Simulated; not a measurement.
Consider CH$_{4}$OSSi.

The calculation's input:

```
crystal:
  periodic: [false, false, false]
  atoms:
    - {symbol: H, position_ang: [-0.796948, -0.928273, -2.142969]}
    - {symbol: O, position_ang: [-0.072250, -0.652602, -1.555025]}
    - {symbol: C, position_ang: [-0.613007, -0.219739, -0.418056]}
    - {symbol: Si, position_ang: [0.678498, 0.384845, 0.840377]}
    - {symbol: S, position_ang: [-2.212838, -0.193067, -0.141980]}
    - {symbol: H, position_ang: [1.690483, -0.684184, 1.035460]}
    - {symbol: H, position_ang: [1.337809, 1.589520, 0.275294]}
    - {symbol: H, position_ang: [-0.011749, 0.703600, 2.106902]}
basis:
  gaussian: {orbitals: def2-TZVPP}
hamiltonian: {xc: pbe0, dispersion: d4}
output: {orbitals: {seedname: orbitals}}
```

Launched as:

```sh
dft run in.yaml --threads 4 --pin off --events-out ev --progress --plain --max-ram 9574MiB
```

The reactant side of a reaction path; geometry: PBE0-D4/def2-TZVP.

The calculation used RKS PBE0-D4/def2-TZVPP.

### What will maps of the electron density and electron localisation function show?

C–O (1.33 Å): ρ is about 2.5 e/Å³ halfway; the ELF peaks at about 0.90 between the atoms: a shared but strongly polarised pair.
C–S (1.62 Å): the density is about 1.7 e/Å³ at the midpoint; the ELF peaks at about 0.90 between the atoms; a covalent bond.
C–Si (1.90 Å): the density is about 0.94 e/Å³ at the midpoint; the ELF peaks at about 1 between the atoms; a shared electron pair.
O–H (0.97 Å): ρ at the midpoint is about 3.8 e/Å³; the ELF climbs to about 1 towards the hydrogen, as it does in any bond to H (an ordinary covalent bond to hydrogen).

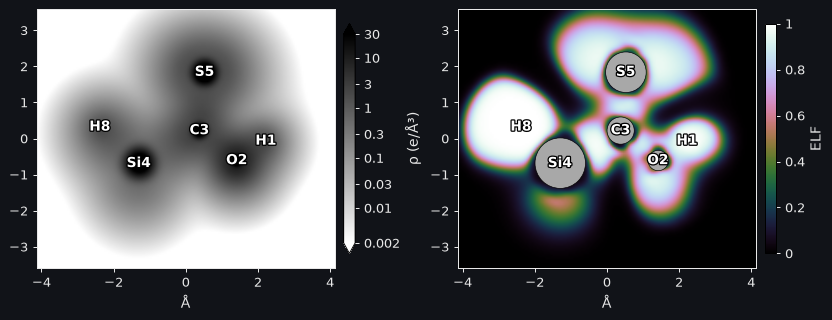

Computed electron density and electron localisation function on the plane of atoms O2, C3 and S5, in this order. Grey discs cover the atomic cores in the ELF map. 

A run of the PBE0-D4/def2-TZVPP calculation behind this (8 atoms in its input) needed 3 s (wall time) on 4 threads of Arm Neoverse N1. The host was shared with other jobs. The program was a development build.
